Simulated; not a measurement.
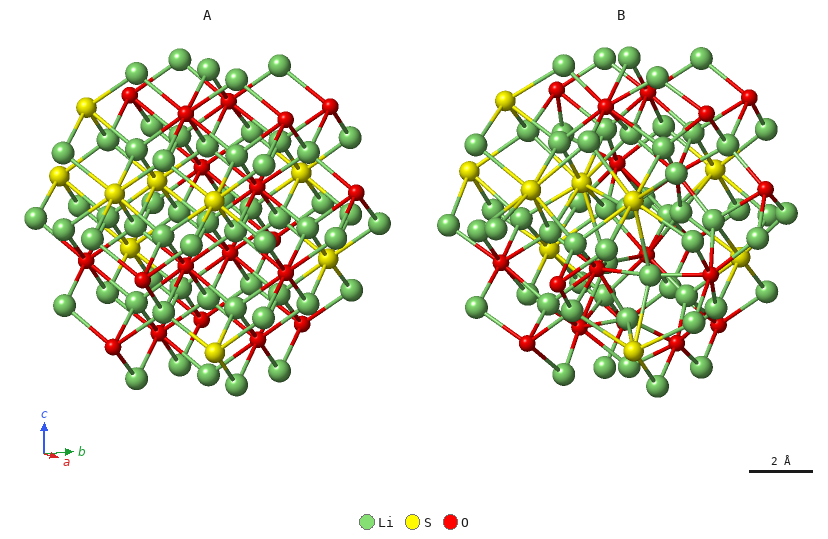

Two geometries of a crystal of Li64S10O22 (a generated structure, set up in P1), drawn at one scale. One is the start of a relaxation, the other its converged end. The picture is a ball-and-stick view of the atoms within 5.8 Å of the atom that moves most (axes of the cell of the calculation (origin shifted)), seen slightly off an axis.

Level of theory: DFT, PBEsol, PAW, plane waves. Set-up: plane-wave cutoff 420 eV; k-point mesh 1 × 1 × 1; mesh shifted by (0.25, 0.25, 0.25); no spin polarisation; cell relaxed at fixed shape; force threshold 0.03 eV/Å; at most 80 steps.

Which one is relaxed?

Structure B is the relaxed one. The largest move relative to the cell is that of a Li atom, 1.58 Å along [−1 −1 −3]. Largest moves by element: Li 1.58 Å, O 0.38 Å, S 0.32 Å. Cell: a = b = c 9.828 → 9.940 Å (+1.1 %). Volume +3.5 %. Some distances before and after: Li–Li 2.434 → 4.316 Å, Li–O 2.101 → 3.913 Å, Li–O 4.069 → 2.264 Å, Li–O 2.151 → 3.768 Å. New bonds form: Li–O (4.07 → 2.26 Å), Li–S (4.04 → 2.55 Å), Li–S (4.05 → 2.67 Å), Li–S (4.07 → 2.47 Å). Bonds break: Li–O (2.10 → 3.91 Å), Li–O (2.13 → 2.84 Å), Li–O (2.13 → 3.04 Å), Li–O (2.15 → 3.55 Å). Bond angles that change, for instance: O–Li–O 108.8° → 150.7°, O–Li–O 109.2° → 150.4°, O–Li–O 110.0° → 150.0°. The space group stays P1 (No. 1). The energy falls by 116 meV per atom in 28 accepted moves (30 points after the start). The largest force component goes from 2.4 to 0.0078 eV/Å. The pressure goes from 4.85 to −0.01 GPa. The line search rejected the trial steps at points 10, 23 of the run.

Time and hardware: the run behind this (96 atoms in its input) needed 6.1 min of wall time on 7 threads of Arm Neoverse V2. The command was `dft run in.yaml --threads 7 --pin off --max-ram 13300MiB --runs-dir r --events-out ev --progress --plain`. The host was shared with other jobs. The program was a development build.
